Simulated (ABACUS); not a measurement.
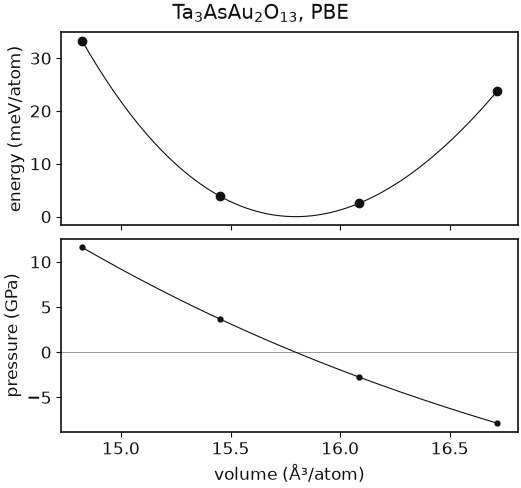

**Figure.** Energy and pressure against volume for Ta₃AsAu₂O₁₃, space group P1 (No. 1) (cell built by us, not taken from a database).

A third-order Birch–Murnaghan fit gives V0 = 15.80 Å³/atom, B0 = 158 GPa and B′ = 4.5. The energy is 33.26 meV/atom at volume 14.82 Å³/atom and 23.70 meV/atom at 16.72 Å³/atom; the lowest computed point is at volume 16.08 Å³/atom (2.50 meV/atom). The pressure falls from 11.60 GPa at volume 14.82 Å³/atom to −7.85 GPa at 16.72 Å³/atom, and changes sign near 15.81 Å³/atom.

Method: DFT in plane waves or numerical atomic orbitals with pseudopotentials, no spin polarisation; energies at scaled volumes of the given cell, shape and fractions fixed, counted from the fit's minimum, third-order Birch-Murnaghan fit (ABACUS 3.10.1). Level: PBE.

- k mesh: 4×4×3
- occupations: Fermi–Dirac
- smearing width: 0.05 eV
- potentials: PseudoDojo NC SR 0.5 PBE standard
- wave cutoff: 1361 eV
- density cutoff: 5442 eV
- program settings: basis TZDP

Cell as given: a = 5.724 Å, b = 6.389 Å, c = 8.473 Å, α = 80.92°, β = 88.19°, γ = 78.31°; 19 atoms.

Limits of the calculation: home made orbitals; spin-orbit coupling left out, heavy elements; shape and atomic fractions are frozen while scaling, which makes layered, chain and framework solids too stiff.

Cost: 4 of the runs behind this (PBE equation of state; inputs of 19 atoms) took 85 to 95 s of wall time each, on 8 MPI ranks of AMD EPYC 7R43 (Zen 3). The hosts were shared, so the times are rough.
